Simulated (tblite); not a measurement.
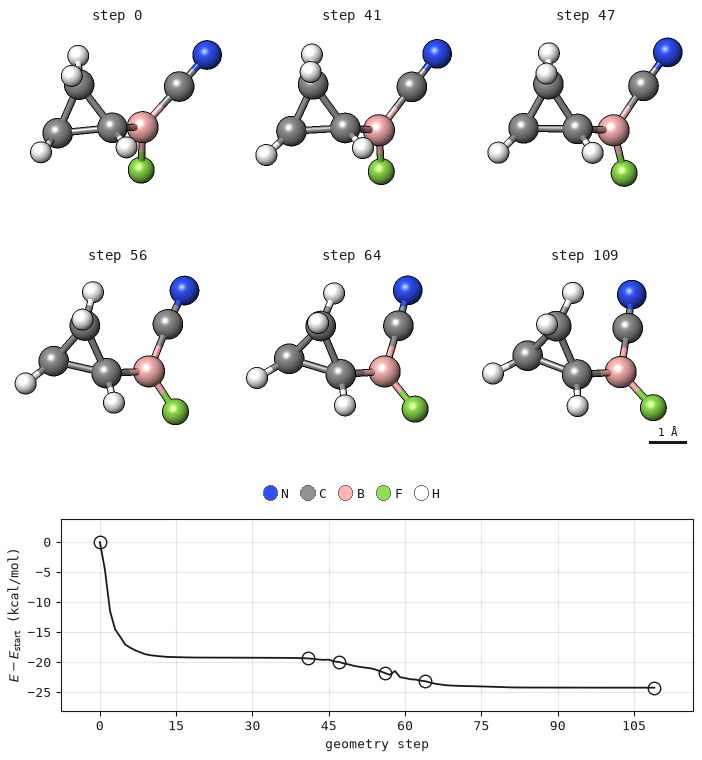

Frames of a relaxation of C$_{4}$H$_{4}$BFN (multiplicity 2), marked on the history of the run. Style: ball-and-stick. Shown from a free direction.

The calculation used GFN2-xTB geometry optimisation, gas phase in tblite 0.8.0. 

Question: What happens along the run?

Answer: The F atom moves most after the best rigid fit: 1.66 Å. By element the largest moves are F 1.66 Å, N 1.43 Å, H 1.16 Å, C 0.65 Å, B 0.44 Å. Near-neighbour distances that change, for instance: B–F 1.452 → 1.321 Å, C–C 1.518 → 1.443 Å, B–C 1.599 → 1.548 Å, C–C 1.508 → 1.550 Å. Among the angles between lasting bonds that change: C–C–H 110.0° → 132.6°, C–C–H 110.2° → 128.9°, B–C–C 112.9° → 122.9°. Among other motions, torsion angles change about B–C by about 85°. Over 109 geometry steps the energy falls by 24.2 kcal/mol. Cost: 0.67 s on 1 thread of Intel(R) Xeon(R) Platinum 8259CL CPU @ 2.50GHz, on a shared host. From step 0 to 41: an H atom moves most (0.33 Å), energy −19.4 kcal/mol. From step 41 to 47: the F atom moves most (0.31 Å), energy −0.59 kcal/mol. From step 47 to 56: the F atom moves most (0.73 Å), energy −1.82 kcal/mol. From step 56 to 64: the N atom moves most (0.30 Å), energy −1.38 kcal/mol. From step 64 to 109: an H atom moves most (0.35 Å), energy −1.07 kcal/mol.
